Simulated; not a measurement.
C$_{2}$H$_{8}$N$_{2}$O$_{2}$: several calculations on one system

**1. Relaxation**

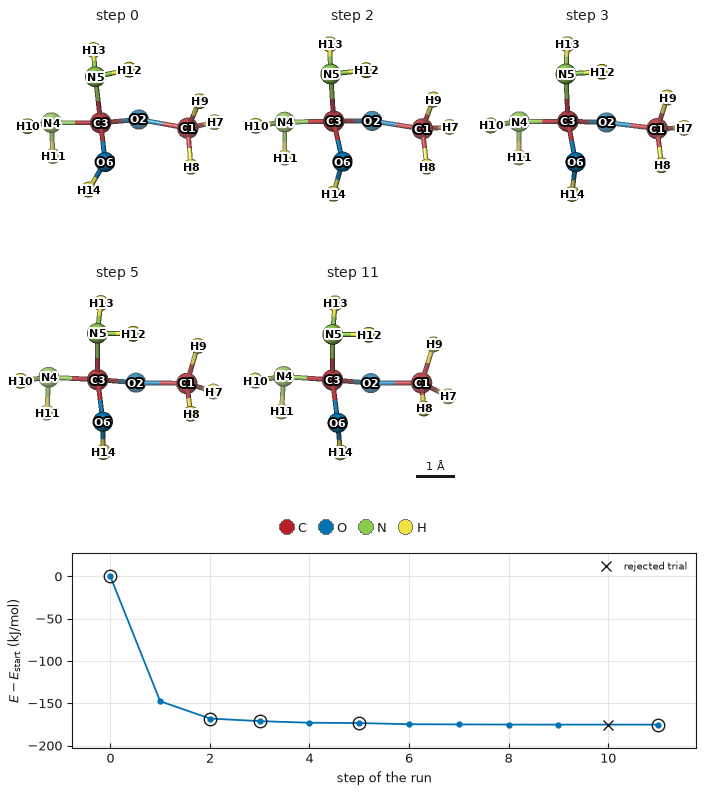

Frames of a relaxation of C2H8N2O2, marked on the history of the run. Style: ball-and-stick. Shown at a tilt.

The run was meant to prepare an end point of a later path (inversion) calculation, from a guessed geometry; whether the relaxed structure still is that end point isn't judged here.

These are results of RKS r2SCAN/STO-3G, not measurements. Set-up: no spin polarisation; force threshold 0.015 eV/Å; at most 40 steps.

What happens along the run?

The atom that moves furthest after the best rigid fit is H8 (0.67 Å). By element the largest moves are H 0.67 Å, O 0.23 Å, N 0.19 Å, C 0.09 Å. Among the contacts that change: C3–O6 1.351 → 1.466 Å, C3–N5 1.412 → 1.508 Å, N5–H13 0.967 → 1.059 Å, C1–O2 1.381 → 1.471 Å. Among the angles between lasting bonds that change: C1–O2–C3 116.0° → 108.5°, H10–N4–H11 110.2° → 102.7°, O2–C3–N5 111.5° → 119.0°. Among other motions, groups turn about C3–O6 by about 35°. After 10 accepted moves (11 points after the start) the energy has fallen by 175.2 kJ/mol. Largest force component: 5 eV/Å at the start, 0.008 eV/Å at the end. The line search rejected the trial step at point 10 of the run, counted from 0. From step 0 to 2: H14 moves most (0.28 Å), energy −168.0 kJ/mol. From step 2 to 3: H14 moves most (0.11 Å), energy −3.08 kJ/mol. From step 3 to 5: H8 moves most (0.34 Å), energy −2.27 kJ/mol. From step 5 to 11: H8 moves most (0.17 Å), energy −1.85 kJ/mol.

```csv
step,"E − E(0), kJ/mol","largest force component, eV/Å",note
0,0.00,4.9965,
1,-147.53,1.7155,
2,-167.96,0.6167,
3,-171.04,0.7794,
4,-172.92,0.4053,
5,-173.31,0.5332,
6,-174.69,0.0580,
7,-174.90,0.0803,
8,-175.09,0.0907,
9,-175.15,0.0279,
10,-175.14,0.0178,rejected
11,-175.16,0.0080,
```

Limits of the set-up: STO-3G is a minimal basis, so the numbers are rough.

**2. Relaxation**

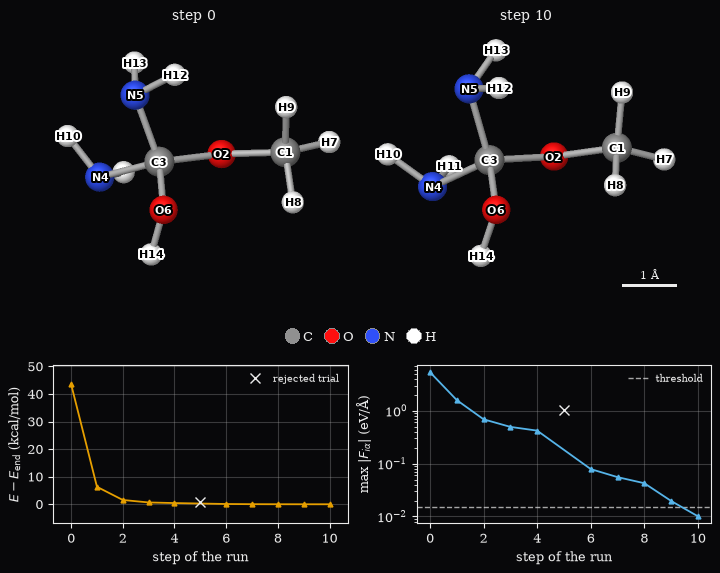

First and last geometry of a relaxation of C₂H₈N₂O₂, with the history of the run. A ball-and-stick model, seen at a tilt.

The run was meant to prepare an end point of a later path (inversion) calculation, from a guessed geometry; whether the relaxed structure still is that end point isn't judged here.

Level of theory: RKS r2SCAN/STO-3G. (no spin polarisation; force threshold 0.015 eV/Å; at most 40 steps)

Q: What do the curves and the structures tell?

A: It converged. Over 9 accepted moves (10 points after the start) the energy falls by 43.5 kcal/mol. The largest force component goes from 5.3 to 0.01 eV/Å. The line search rejected the trial step at point 5 of the run, counted from 0. H13 moves most after the best rigid fit: 0.64 Å. Largest moves by element: H 0.64 Å, N 0.21 Å, O 0.17 Å, C 0.10 Å. Some distances before and after: C3–N5 1.412 → 1.528 Å, C3–O6 1.351 → 1.447 Å, N5–H13 0.967 → 1.062 Å, C1–O2 1.381 → 1.470 Å. Among the angles between lasting bonds that change: N4–C3–N5 98.4° → 112.0°, C1–O2–C3 116.0° → 108.2°, H10–N4–H11 110.2° → 102.9°. Among other motions, groups turn about C3–N5 by about 30°.

Limits of the set-up: STO-3G is a minimal basis, so the numbers are rough.

**3. Path**

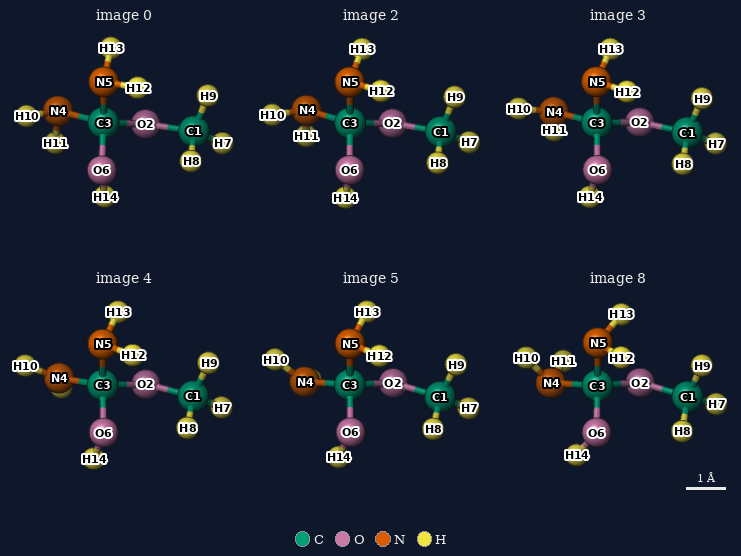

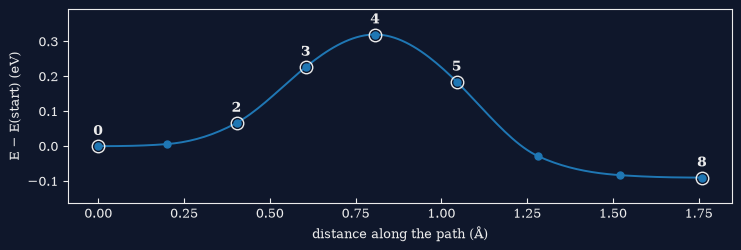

NEB run on C2H8N2O2. Images are numbered from 0 (start) to 8 (end). Style: ball-and-stick. Shown at a tilt.

The calculation used RKS r2SCAN/STO-3G. Settings: 7 movable images; climbing image; force threshold 0.05 eV/Å; iteration limit 60; starting path by image-dependent pair potential.

Q: Describe the mechanism and the energy profile.

A: The motion is an umbrella inversion at N4. No bond forms or breaks between the ends. Bond angles that change up to the highest image, for instance: H10–N4–H11 102.7° → 120.0°, C3–N4–H10 102.9° → 119.9°. Forward barrier 0.32 eV, backward barrier 0.41 eV, with image 4 at the top; the reaction energy is −0.09 eV. The band converged in 5 iterations, with a climbing image at the top.

Limits of the set-up: STO-3G is a minimal basis, so the numbers are rough.

Wall time of the runs: r2SCAN/STO-3G relaxation (2 runs, 14 atoms), 19 to 20 s each; r2SCAN/STO-3G path search (14 atoms), 65 s; r2SCAN/STO-3G vibrational analysis, 92 s. They ran on one thread of AMD EPYC 9R45 (Zen 5). Launch command: `dft run input.yaml --threads 1 --pin off --max-ram 2048MiB --backend cpu --events-out ev --progress --plain --runs-dir out`. Each time covers all that its run computed. The hosts were shared, so the times are rough. The program was a development build.
